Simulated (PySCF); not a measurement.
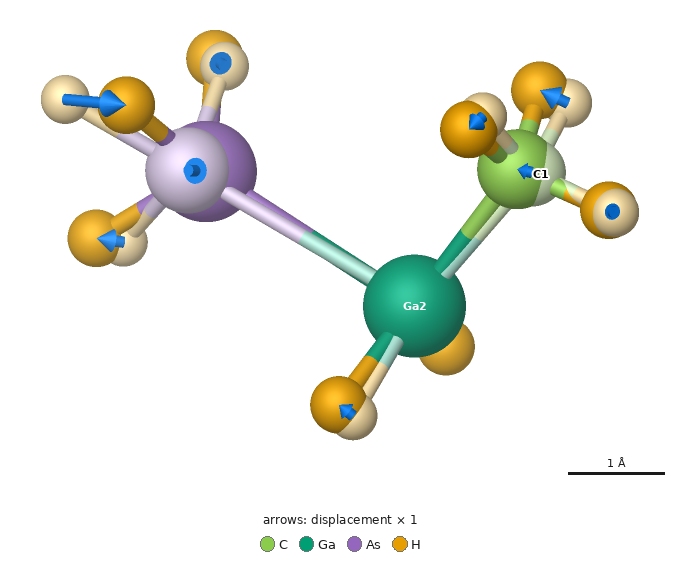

A relaxation of CH8AsGa. The starting structure is drawn faded, the final one solid; blue arrows show the displacements, at their true length. The two geometries are superimposed by the best rigid fit.

The picture is a ball-and-stick view, seen at a tilt.

The start comes from GFN2-xTB. Its atoms were then displaced at random by about 0.01 Å.

These are results of PBE0-D3(BJ)/def2-SVP geometry optimisation, gas phase (PySCF), not measurements. 

### Describe the change and its energy.

Over 15 geometry steps the energy falls by 24.6 kJ/mol. The largest move after the best rigid fit is that of an H atom, 0.79 Å. Largest moves by element: H 0.79 Å, As 0.37 Å, C 0.16 Å, Ga 0.07 Å. Near-neighbour distances that change, for instance: As–Ga 2.800 → 2.675 Å, C–H 1.080 → 1.103 Å, C–H 1.113 → 1.101 Å, As–H 1.501 → 1.512 Å. Bond angles that change, for instance: Ga–As–H 161.0° → 120.8°, Ga–As–H 103.9° → 121.1°, Ga–As–H 104.1° → 119.3°. Among other motions, groups turn about C–Ga by about 20°.

Cost: the PBE0-D3(BJ)/def2-SVP geometry optimisation behind this (11 atoms in its input) needed 85 s on one thread of Arm Neoverse V2, with a peak memory of 0.49 GiB. The host was shared with other jobs.
